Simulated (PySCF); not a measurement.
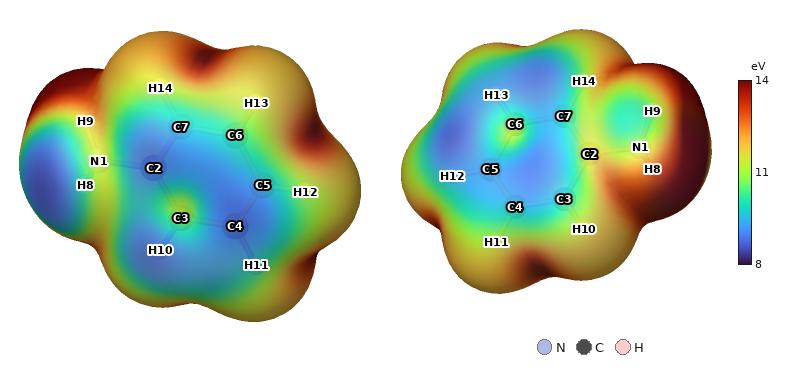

Figure 1: C6H7N, SMILES `Nc1ccccc1`. Average local ionisation energy on the surface of electron density 0.001 a.u. (back view left, front view right).

Level of theory: PBE0/def2-SVPD (PySCF), at a geometry from GFN2-xTB. No frequency check shows the geometry to be a minimum.

Cartesian coordinates (Å):

```
N1      -2.3094   -0.0001    0.0722
C2      -0.9297    0.0001   -0.0008
C3      -0.2192   -1.2004   -0.0021
C4       1.1617   -1.1958   -0.0013
C5       1.8606   -0.0001   -0.0013
C6       1.1618    1.1957   -0.0013
C7      -0.2190    1.2005   -0.0021
H8      -2.7709   -0.8467   -0.2180
H9      -2.7708    0.8470   -0.2180
H10     -0.7621   -2.1354   -0.0025
H11      1.6970   -2.1344   -0.0039
H12      2.9402   -0.0001   -0.0029
H13      1.6973    2.1342   -0.0039
H14     -0.7618    2.1356   -0.0025
```

> Where are the most loosely bound electrons on this surface?

The lowest value is 8.7 eV, 2.0 Å from N1. Further minima include 8.7 eV, over C5, off the plane of its three bonds (2.0 Å), and at like points elsewhere. For comparison, the highest occupied orbital lies at −5.9 eV.

The PySCF run behind this (14 atoms in its input) needed 16 s (wall time) on one thread of Intel Xeon 6975P-C (Granite Rapids). The host was shared, so the time is rough.
